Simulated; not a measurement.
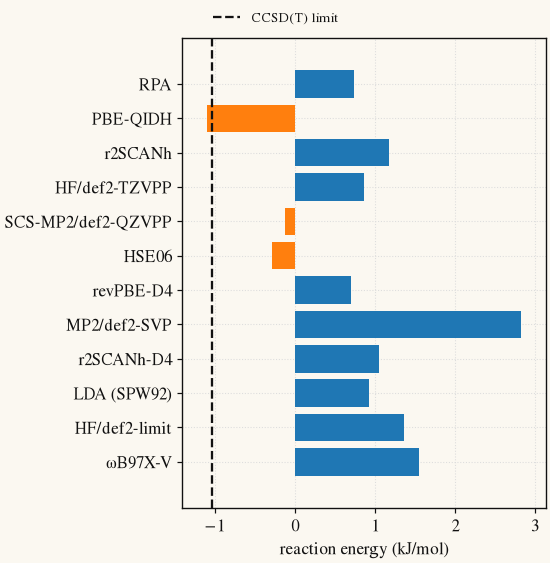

Electronic reaction energy of AlBrClF ([F][Al]([Cl])[Br]) + HBr (Br) → AlBr₂F ([F][Al]([Br])[Br]) + HCl (Cl) (SMILES in brackets) at several levels (functionals in def2-TZVPP unless a basis is named), isolated molecules at PBE0-D4 triple-zeta geometries, minima by their frequencies, no zero-point or thermal terms. The line is frozen-core CCSD(T) at the basis limit (MP2 extrapolated from triple and quadruple zeta, plus CCSD(T) less MP2 in a smaller set). RPA and PBE-QIDH hold a correlation term that converges slowly with the basis, so part of the distance to the limit is basis error. No dispersion term is added to PBE-QIDH, r2SCANh and HSE06. The distance of SCS-MP2/def2-QZVPP and MP2/def2-SVP to the limit includes basis error.

**Which level comes closest to the line (CCSD(T) limit), and which misses most?**

Closest PBE-QIDH (−1.1 kJ/mol), against −1.0 kJ/mol; farthest MP2/def2-SVP (2.8 kJ/mol).

**What range do the values span, the line included?**

From −1.1 kJ/mol (PBE-QIDH) to 2.8 kJ/mol (MP2/def2-SVP).

Caveats: no scalar relativity up to krypton; outer-core shells are correlated without core-valence functions, which makes the correlated values less sure.
